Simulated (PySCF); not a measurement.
## Electronic structure of C$_{5}$H$_{8}$NOSi (doublet) in real space

```yaml
atoms:
  - { symbol: N, position_ang: [-1.4918, 3.0795, -0.0993] }
  - { symbol: C, position_ang: [-1.0900, 2.0397, -0.3849] }
  - { symbol: C, position_ang: [-0.6022, 0.7673, -0.6891] }
  - { symbol: C, position_ang: [-1.2092, -0.4005, 0.0457] }
  - { symbol: C, position_ang: [-0.1568, -1.4961, 0.0872] }
  - { symbol: C, position_ang: [1.0738, -0.8820, 0.7264] }
  - { symbol: Si, position_ang: [1.4150, 0.8334, -0.1288] }
  - { symbol: O, position_ang: [2.1809, 0.8476, -1.4414] }
  - { symbol: H, position_ang: [-0.4729, 0.6062, -1.7542] }
  - { symbol: H, position_ang: [-1.4851, -0.1045, 1.0612] }
  - { symbol: H, position_ang: [-2.1186, -0.7272, -0.4701] }
  - { symbol: H, position_ang: [-0.4975, -2.3695, 0.6503] }
  - { symbol: H, position_ang: [0.0743, -1.8185, -0.9297] }
  - { symbol: H, position_ang: [1.9548, -1.5069, 0.6096] }
  - { symbol: H, position_ang: [0.9129, -0.7042, 1.7887] }
  - { symbol: H, position_ang: [1.5048, 1.8446, 0.9171] }
```

Geometry: GFN2-xTB.

These are results of PySCF 2.14.0, density-fitted response routines, UKS B3LYP, pcH-1 on C H N O Si, non-relativistic, mean-field spin-orbit, GIAO, not measurements.

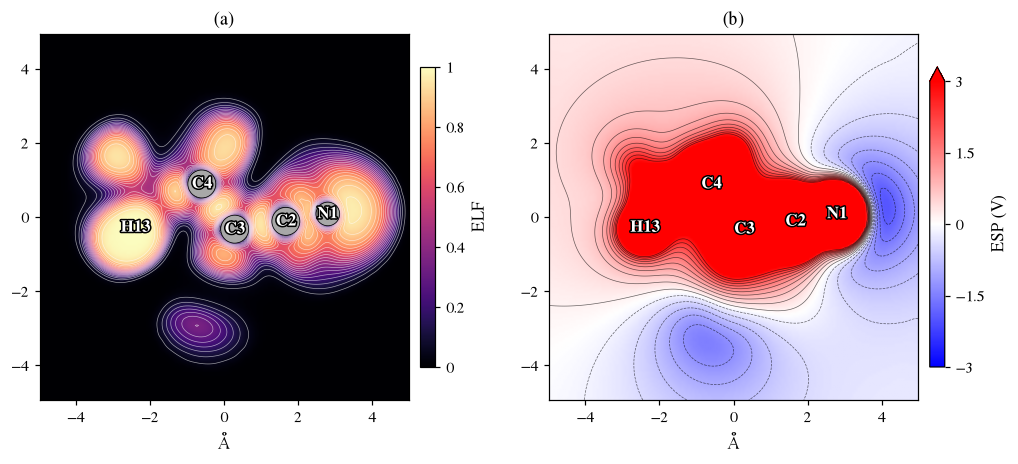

Figure 1. (a) ELF; (b) electrostatic potential on the plane of atoms C2, C3 and C4. Grey discs cover the atomic cores in the ELF map.

Read the bonding off the picture.

Answer. Atoms in the plane: N, C and H. C–N (1.15 Å): the ELF peaks at about 0.85 between the atoms (a short, multiple covalent bond). C–C (1.40 Å): the ELF peaks at about 0.95 between the atoms (a covalent bond). C–C (1.51 Å): the ELF peaks at about 0.95 between the atoms: localised, covalent bonding. The ELF also peaks beside N1, away from the bonds: non-bonding electrons, paired or unpaired. In this plane, outside the dense part of the molecule, the potential is most negative (−2.0 V) near N1.

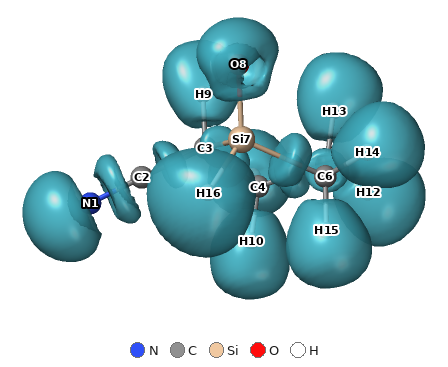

Figure 2. Isosurface of the electron localisation function at 0.8 (cyan), seen from one side. Core shells and regions of very low density are left out.

What do the ELF domains correspond to?

Answer. The surface consists of four regions between bonded C–C atoms (shared pairs), one region between bonded C–N atoms (shared pairs), two regions between bonded C–Si atoms (shared pairs), eight regions around hydrogen nuclei, one lobe on N, pointing away from the bonds (non-bonding electrons) and one region wrapped around O (its lone pairs, merged into a ring or cap).

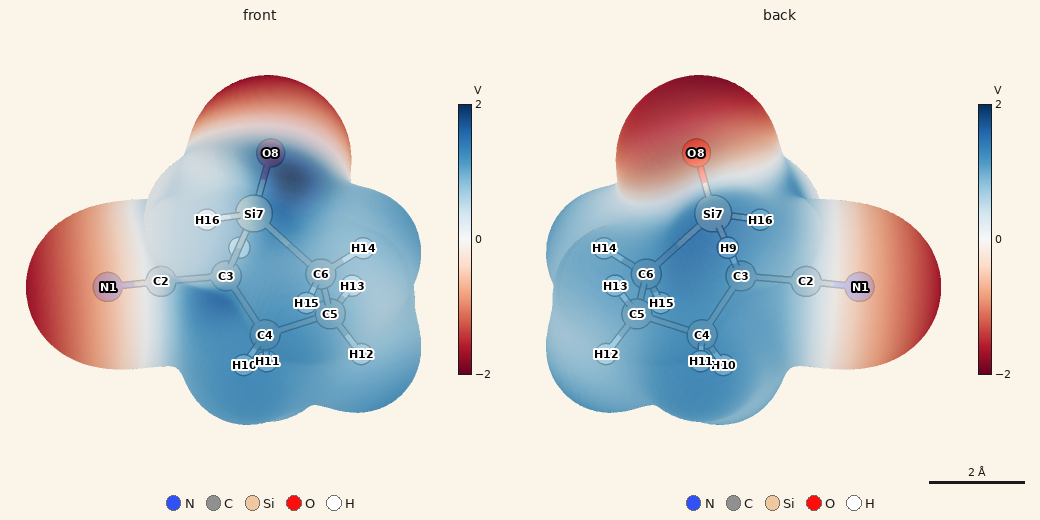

Figure 3. The molecular electrostatic potential painted on the density surface at 0.002 e/bohr³, seen from the front and from behind; the colour scale runs from red (negative) to blue (positive).

Which sites attract a positive test charge, and which a negative one?

Answer. A positive charge is drawn to the negative regions and a negative charge to the positive ones. The most negative region (about −1.8 V) lies over O8, the most positive (about +1.8 V) over Si7. O8 is a likely acceptor of a hydrogen bond.

Time and hardware: the PySCF run behind this (16 atoms in its input) took 2.2 min on one thread of Arm Neoverse V2, with a peak memory of 0.97 GiB. The host was shared with other jobs, which can slow a run.
